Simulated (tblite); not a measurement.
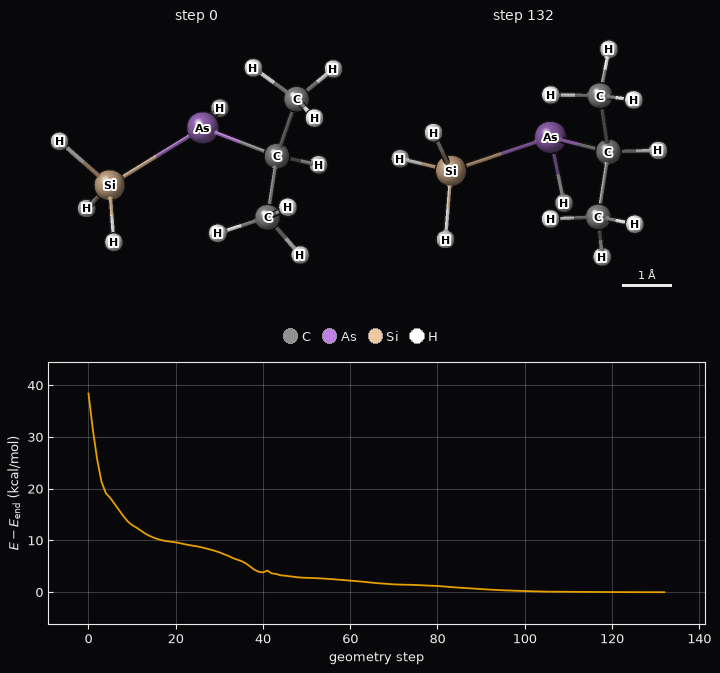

First and last geometry of a relaxation of C₃H₁₁AsSi, with the history of the run. A ball-and-stick model, seen at a tilt.

These are results of tblite, GFN2-xTB geometry optimisation, gas phase, not measurements. 

Q: What do the curves and the structures tell?

A: It converged. The atom that moves furthest after the best rigid fit is an H atom (2.00 Å). By element the largest moves are H 2.00 Å, As 0.77 Å, C 0.49 Å, Si 0.42 Å. Near-neighbour distances that change, for instance: As–C 1.936 → 2.009 Å, As–H 1.572 → 1.510 Å, As–Si 2.265 → 2.325 Å, C–H 1.128 → 1.091 Å. Among the angles between lasting bonds that change: Si–As–H 115.0° → 92.7°, C–As–H 114.0° → 94.3°, C–As–Si 116.9° → 100.6°. Among other motions, groups turn about C–C by about 55°, C–C by about 40°. Over 132 geometry steps the energy falls by 38.4 kcal/mol.

Timing: the GFN2-xTB geometry optimisation behind this (16 atoms in its input) needed 1.4 s of wall time on one thread of Arm Neoverse N1, with a peak memory of 0.18 GiB. The host was shared with other jobs, which can slow a run.
